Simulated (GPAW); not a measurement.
# BeTe: electron bands

A single layer of BeTe with a hexagonal cell, 0.1 Å from its lowest to its highest nuclei; a = 4.035 Å in the plane. The plot shows bands taken from a PBE calculation by GPAW (a plane-wave cutoff of 600 eV). Dots are the computed points. Zero is the top of the valence band.

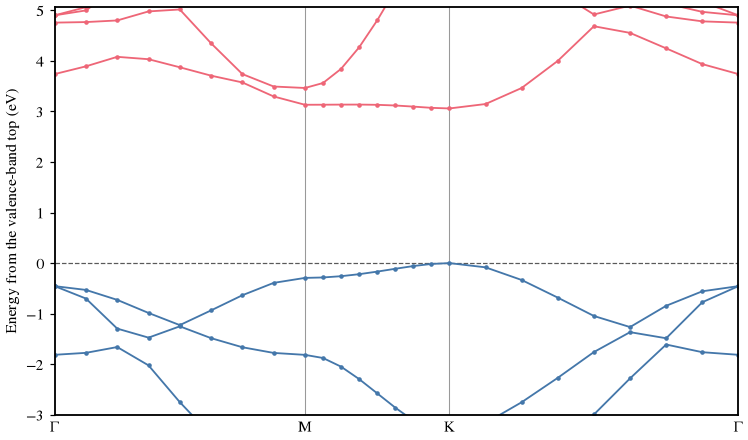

Both band edges lie at K on this path. The gap is 3.06 eV and direct on this path, to within 0.01 eV. Gaps from PBE tend to fall short of measured ones, often by a third or more. Spin–orbit coupling is left out.

| point | highest filled (eV) | lowest empty (eV) | difference (eV) |
| --- | --- | --- | --- |
| Γ | −0.46 | 3.74 | 4.19 |
| M | −0.29 | 3.13 | 3.42 |
| K | 0.00 | 3.06 | 3.06 |

Measured cost of this study's runs, whether or not they are used above (GPAW, PBE, BeTe, 2 atoms, cutoff 600 eV), all on 8 MPI ranks of Arm Neoverse V2, shared host:

| run | k-mesh | wall time |
| --- | --- | --- |
| SCF | 9×9×1 | 5.5 s |
| bands | – | 6.4 s |

Each time is that of one step. Some steps read the files of earlier runs, which need not all be listed here.
